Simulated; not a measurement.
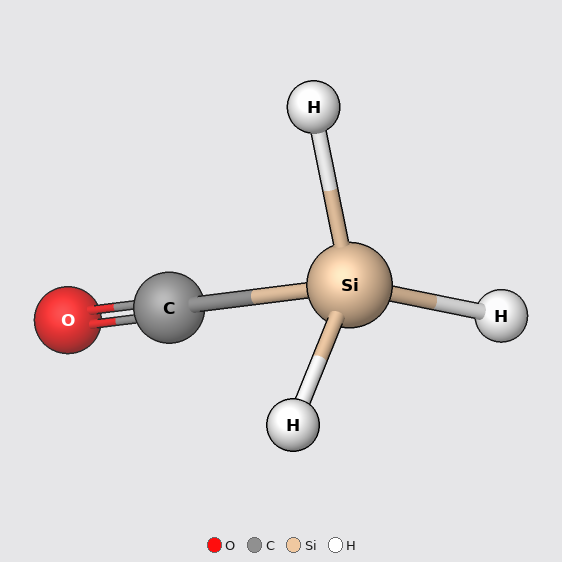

A ball-and-stick model of a molecule.

Charge +1, singlet. The geometry was computed by an optimisation with PBE0-D4/def2-TZVP. No frequency run is at hand to confirm it as a minimum.

> What is the molecular formula?

CH₃OSi⁺, 6 atoms: 1 carbon, 3 hydrogen, 1 oxygen and 1 silicon.

> Give a SMILES string for it.

O=[C+][SiH3]

> How many atoms are distinct by symmetry?

4: 1 O, 1 C, 1 Si, 3 H.

Timing: the PBE0-D4/def2-TZVP relaxation behind this (6 atoms in its input) took 6.5 s on 2 threads of Arm Neoverse V1. The host was shared with other jobs. The program was a development build.
